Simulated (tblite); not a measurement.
# C2H4BClO (SMILES O=CCBCl) at GFN1-xTB

Aim: a structure relaxation of C2H4BClO. The job is set up through a Python script.

The results are computed with tblite 0.8.0.

31 further runs of the same task are left out: 31 set aside as unsound or not needed.

## (1) The system as given

C2H4BClO: 9 atoms, total charge 0, spin state singlet. As SMILES, `O=CCBCl`. The shape is that of a GFN2-xTB optimisation. This is one conformer, not always the lowest. The run starts from this shape.

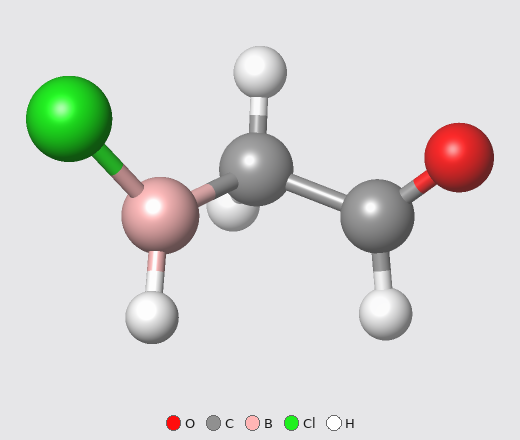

The structure, seen from a chosen angle (oxygen red, carbon grey, boron pink, chlorine green, hydrogen white).

## (2) A geometry optimisation at GFN1-xTB

geom.xyz reads:

```xyz
9

O     -2.249570     0.231980     0.313740
C     -1.244960    -0.410660     0.207600
C      0.129450     0.067630     0.573650
B      1.027030     0.234910    -0.730470
Cl     1.845740     1.677680    -1.010130
H     -1.262280    -1.438880    -0.201100
H      0.580190    -0.708590     1.196950
H      0.045320     0.985940     1.155720
H      1.129090    -0.640000    -1.505940
```

calc.py reads:

```python
import json
import numpy as np
from tblite.interface import Calculator
from tblite.interface import symbols_to_numbers
from scipy.optimize import minimize

symbols = list(map(str, np.loadtxt("geom.xyz", skiprows=2, usecols=0, dtype=str, ndmin=1)))
numbers = np.array(symbols_to_numbers(symbols))
positions = np.loadtxt("geom.xyz", skiprows=2, usecols=(1, 2, 3), ndmin=2) / 0.529177210903

xtb = Calculator("GFN1-xTB", numbers, positions, charge=0, uhf=0)
xtb.set("verbosity", 0)
xtb.set("accuracy", 0.01)
last, frames, energies, grads = [None], [], [], []

def fun(x):
    xtb.update(x.reshape(-1, 3))
    last[0] = xtb.singlepoint(last[0])
    return float(last[0].get('energy')), last[0].get('gradient').ravel()

def show(x):
    e, g = fun(x)
    frames.append(x.reshape(-1, 3).tolist())
    energies.append(e)
    grads.append(g.reshape(-1, 3).tolist())
    print(f"{len(energies) - 1:4d} {e:16.9f} {np.abs(g).max():12.3e} {np.linalg.norm(g):12.3e}")

print("step      energy/Eh       max grad     grad norm")
show(positions.ravel())
opt = minimize(fun, positions.ravel(), jac=True, method="BFGS", callback=show, options={"gtol": 3e-05, "maxiter": 500})
print("converged:", opt.success, "-", opt.message)
fun(opt.x)
wfn = last[0]
final = opt.x.reshape(-1, 3)
print("final geometry (angstrom)")
for s, p in zip(symbols, final * 0.529177210903):
    print(f"{s:<2} {p[0]:12.6f} {p[1]:12.6f} {p[2]:12.6f}")
print(f"Total energy: {wfn.get('energy') * 27.211386:.8f} eV")
eps = np.atleast_2d(wfn.get("orbital-energies")) * 27.211386
occ = np.atleast_2d(wfn.get("orbital-occupations"))
filled = occ.sum(axis=0) if eps.shape[0] == 1 else occ[0]
homo = np.nonzero(filled > 0.5)[0].max()
print(f"HOMO {eps[0, homo]:.4f} eV")
if homo + 1 < eps.shape[1]:
    print(f"LUMO {eps[0, homo + 1]:.4f} eV, gap {eps[0, homo + 1] - eps[0, homo]:.4f} eV")
mu = wfn.get("dipole") * 2.541746
print(f"Dipole moment: {np.linalg.norm(mu):.4f} D, components " + " ".join(f"{c:.4f}" for c in mu))
q = wfn.get("charges")
print("Charges:", " ".join(f"{s}{i + 1}={c:+.4f}" for i, (s, c) in enumerate(zip(symbols, q))))
out = {k: np.asarray(wfn.get(k)).tolist() for k in ("energy", "gradient", "charges", "dipole", "orbital-energies", "orbital-occupations")}
out.update(symbols=symbols, positions=(positions * 0.529177210903).tolist(), final=final.tolist(), frames=frames, step_energies=energies, grads=grads, success=bool(opt.success))
json.dump(out, open("results.json", "w"))
```

Command:

```sh
$ python calc.py
```

What it wrote:

```text
step      energy/Eh       max grad     grad norm
   0    -16.738379122    2.425e-02    3.848e-02
   1    -16.739422839    1.108e-02    1.716e-02
   2    -16.739748326    3.217e-03    6.378e-03
   3    -16.739798215    2.521e-03    4.851e-03
   4    -16.739835096    1.596e-03    3.511e-03
   5    -16.739851765    1.659e-03    2.722e-03
   6    -16.739862650    1.360e-03    2.408e-03
   7    -16.739871345    8.238e-04    2.243e-03
   8    -16.739878697    8.292e-04    1.766e-03
   9    -16.739882669    5.918e-04    1.140e-03
  10    -16.739884279    2.900e-04    7.673e-04
  11    -16.739885076    2.626e-04    5.995e-04
  12    -16.739885651    2.336e-04    5.510e-04
  13    -16.739886220    1.886e-04    5.808e-04
  14    -16.739886860    2.290e-04    6.102e-04
  15    -16.739887474    2.443e-04    5.594e-04
  16    -16.739887951    2.264e-04    4.785e-04
  17    -16.739888339    2.245e-04    4.688e-04
  18    -16.739888767    2.093e-04    5.184e-04
  19    -16.739889274    2.269e-04    5.515e-04
  20    -16.739889780    3.163e-04    5.216e-04
  21    -16.739890231    3.012e-04    4.902e-04
  22    -16.739890674    1.956e-04    5.133e-04
  23    -16.739891178    2.604e-04    5.580e-04
  24    -16.739891733    2.268e-04    5.760e-04
  25    -16.739892328    3.007e-04    6.048e-04
  26    -16.739893093    3.681e-04    7.300e-04
[... 39 lines of this table left out ...]
  66    -16.739932263    6.393e-05    1.280e-04
  67    -16.739932301    7.292e-05    1.708e-04
  68    -16.739932370    8.615e-05    2.272e-04
  69    -16.739932493    1.210e-04    2.981e-04
  70    -16.739932709    1.628e-04    3.848e-04
  71    -16.739933058    2.037e-04    4.795e-04
  72    -16.739933511    2.111e-04    5.327e-04
  73    -16.739933828    1.520e-04    4.452e-04
  74    -16.739934181    1.219e-04    2.766e-04
  75    -16.739934321    1.077e-04    2.354e-04
  76    -16.739934408    9.387e-05    1.991e-04
  77    -16.739934461    5.606e-05    1.209e-04
  78    -16.739934481    2.042e-05    4.097e-05
converged: True - Optimization terminated successfully.
final geometry (angstrom)
O     -2.214054     0.308515     0.295366
C     -1.248610    -0.390231     0.191975
C      0.143153     0.039178     0.584443
B      1.028731     0.220262    -0.707992
Cl     1.714452     1.764357    -1.082604
H     -1.299908    -1.420353    -0.218336
H      0.570840    -0.768912     1.182467
H      0.080996     0.945438     1.187734
H      1.224409    -0.698244    -1.433032
Total energy: -455.51681877 eV
HOMO -12.3130 eV
LUMO -8.2695 eV, gap 4.0436 eV
Dipole moment: 3.8002 D, components 2.7358 -2.6156 0.3402
Charges: O1=-0.4631 C2=+0.4049 C3=-0.1861 B4=+0.3015 Cl5=-0.1217 H6=+0.0127 H7=+0.0653 H8=+0.0662 H9=-0.0798
```

It took 2.4 s on 1 thread of Intel Xeon at 2.50GHz (Skylake/Cascade Lake), shared host.

Steps, from the record of the run:

```tsv
step	energy from the first frame kept (eV)	largest force (eV/Å)
0	0.0000	1.4385
4	-0.0396	0.1298
8	-0.0408	0.0588
12	-0.0410	0.0156
16	-0.0411	0.0127
20	-0.0411	0.0170
24	-0.0412	0.0151
28	-0.0413	0.0346
32	-0.0415	0.0236
36	-0.0417	0.0202
40	-0.0419	0.0266
44	-0.0420	0.0225
48	-0.0421	0.0097
52	-0.0422	0.0126
56	-0.0422	0.0109
60	-0.0422	0.0052
64	-0.0423	0.0040
68	-0.0423	0.0065
72	-0.0423	0.0149
76	-0.0423	0.0063
78	-0.0423	0.0014
```

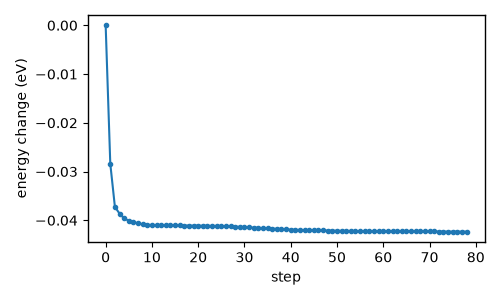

Energy along the run.

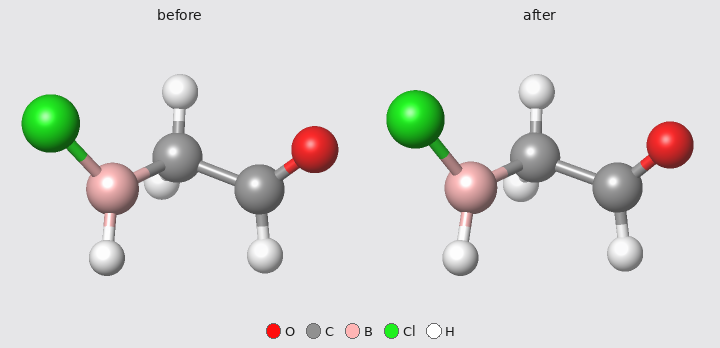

Before and after, at one scale.

After the run. Bond lengths: O1–C2 1.196 Å, C2–C3 1.508 Å, C3–B4 1.577 Å, B4–Cl5 1.731 Å, C2–H6 1.110 Å, C3–H7 1.093 Å, C3–H8 1.090 Å, B4–H9 1.186 Å. Some angles: O1–C2–C3 123.8°, C2–C3–B4 109.7°, C3–B4–Cl5 120.2°, O1–C2–H6 122.5°, C3–C2–H6 113.8°, C2–C3–H7 107.0°, C2–C3–H8 109.1°, B4–C3–H7 108.3°, B4–C3–H8 113.0°, C3–B4–H9 120.3°.

## (3) Results

At GFN1-xTB:

| quantity | value |
| --- | --- |
| total energy at the end | -16.73993 Eh |
| dipole moment | 3.80 D |
| HOMO energy | -12.31 eV |
| LUMO energy | -8.27 eV |
| HOMO–LUMO gap | 4.04 eV |

What this shows: At the final geometry: Bond lengths: O1–C2 1.196 Å, C2–C3 1.508 Å, C3–B4 1.577 Å, B4–Cl5 1.731 Å, C2–H6 1.110 Å, C3–H7 1.093 Å, C3–H8 1.090 Å, B4–H9 1.186 Å. Some angles: O1–C2–C3 123.8°, C2–C3–B4 109.7°, C3–B4–Cl5 120.2°, O1–C2–H6 122.5°, C3–C2–H6 113.8°, C2–C3–H7 107.0°, C2–C3–H8 109.1°, B4–C3–H7 108.3°, B4–C3–H8 113.0°, C3–B4–H9 120.3°. The optimisation took 78 steps and changed the energy by -0.042 eV. Mulliken charges run from -0.46 on O1 to +0.40 on C2.
